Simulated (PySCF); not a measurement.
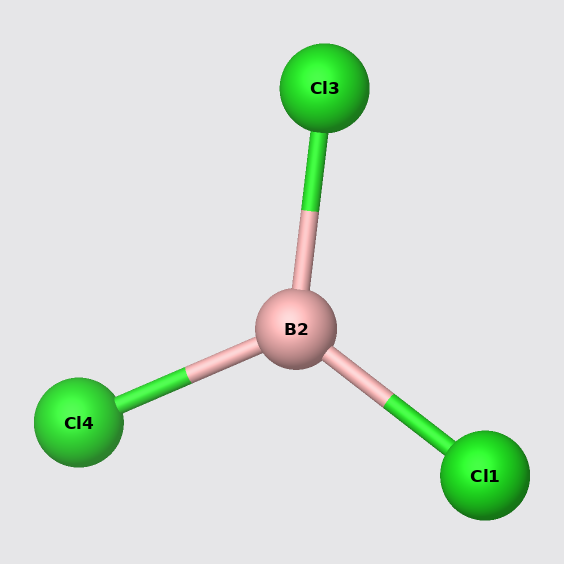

Computed geometry: PBE0-D3(BJ)/def2-SVP optimisation. No frequency run is at hand to confirm it as a minimum. Level of theory: delta-SCF UKS r2SCAN, pcX-2 on the ionised atom, pcseg-1 elsewhere, spin-free X2C (PySCF 2.14.0).

Give the core-electron binding energies (to vacuum; p and d levels without spin–orbit splitting) of Cl1 1s, Cl1 2p, B2 1s.

```csv
atom,level,binding energy (eV)
Cl1,1s,2829.1
Cl1,2p,207.5
B2,1s,199.7
```

The PySCF run behind this (4 atoms in its input) took 4.6 s (wall time) on one thread of Arm Neoverse V1, with a peak memory of 0.31 GiB. The host was shared with other jobs.
